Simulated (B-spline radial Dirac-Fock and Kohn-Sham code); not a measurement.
Neutral Rg. Level of theory: Dirac partial waves in the static Dirac–Fock field with Furness–McCarthy exchange, no polarisation or absorption; calculated with a radial B-spline solver.

What should this plot look like? Differential cross section for elastic electron scattering against angle at 116 keV, computed at the marked angles.

At 116 keV the cross section is 768 bohr²/sr at 0°, 3.6 × 10⁻⁴ at 90° and 2.2 × 10⁻⁴ at 180°, without a marked minimum on this grid; the integral is 1.04 bohr².

The computed plot:

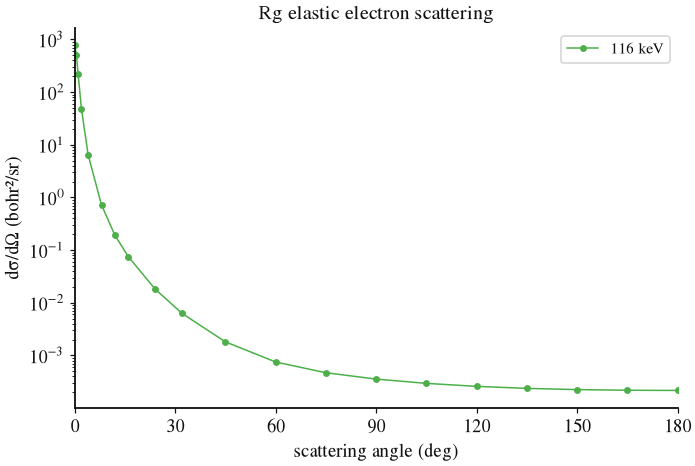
